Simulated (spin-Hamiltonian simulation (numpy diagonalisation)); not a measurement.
# Angular dependence of the EPR lines of Mo⁵⁺

Each point is a computed resonance of Mo⁵⁺ at 9.5 GHz for one direction of the field in the zx plane. Spin S = 1/2; g = 1.9326, 1.9474 and 1.9142 along x, y and z. Nuclei are left out.

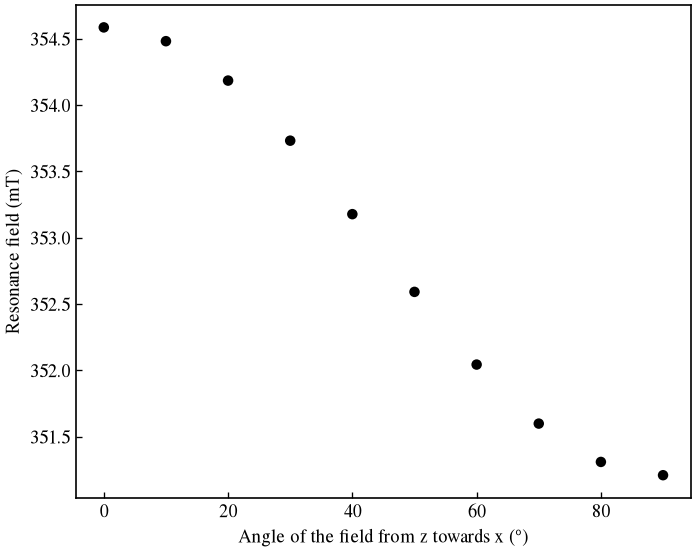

A spin 1/2 has one line at each angle. It sits at 354.6 mT with the field along z and at 351.2 mT along x, which gives g = 1.914 and 1.933 by hν = g μ_B B. In between g follows g² = gz² cos²θ + gx² sin²θ.
